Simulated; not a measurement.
## Single-point calculation, with input and output: SiC

- system: SiC (Fm-3m, 2 atoms in the cell)
- method: DFT, PBE, plane waves, PAW

The structure was built on a prototype by a generator. The geometry comes from this level: r2SCAN.

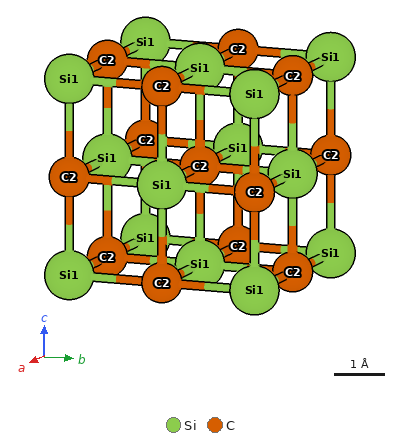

Fig. 1: The structure (ball-and-stick view of the cell 4 times as large as that of the calculation, set on its symmetry axes, seen slightly off an axis; atoms are numbered from 1 in the order of the input). An atom can appear more than once, as a periodic image. Near neighbours in the periodic cell (some may lie outside the picture): Si has 6 C at 2.01 Å; C has 6 Si at 2.01 Å.

**The input**
```yaml
crystal:
  lattice:
    - [0.0, 2.0138687949, 2.0138687949]
    - [2.0138687949, 0.0, 2.0138687949]
    - [2.0138687949, 2.0138687949, 0.0]
  atoms:
    - { symbol: Si, position: [0.0, 0.0, 0.0] }
    - { symbol: C, position: [0.5, 0.5, 0.5] }
kpoints:
  mp_grid: { grid: [8, 8, 8] }
hamiltonian:
  xc: pbe
scf:
  occupations: { method: fermi_dirac, width: 0.02 }
  n_extra_bands: 4
  mixing: { beta: -0.3 }
  max_iter: 86
output:
  forces: true
  stress: true
  eigenvalues: true
```

Launch command:
```bash
dft run input.yaml --threads 4 --pin off --max-ram 3686MiB --backend cpu --events-out ev --progress --plain --runs-dir out
```

**Output**
```
Error: invalid value for `scf.mixing.beta`: must be finite and in (0, 1]; got -0.3
```

**Outcome**

```csv
quantity,value
outcome,refused by the program
space group (tolerance 0.01 Å),Fm-3m (225)
hardware,"4 threads of Arm Neoverse N1, 112 GiB of memory available, shared host"
```

**What went wrong**

Some settings of this run were drawn to be unusual or wrong. The program refused the input: “invalid value for `scf.mixing.beta`: must be finite and in (0, 1]; got -0.3”

Timing: the run behind this (2 atoms in its input) lasted 0.03 s of wall time on 4 threads of Arm Neoverse N1. The machine was shared, so the time is rough. The program was a development build.
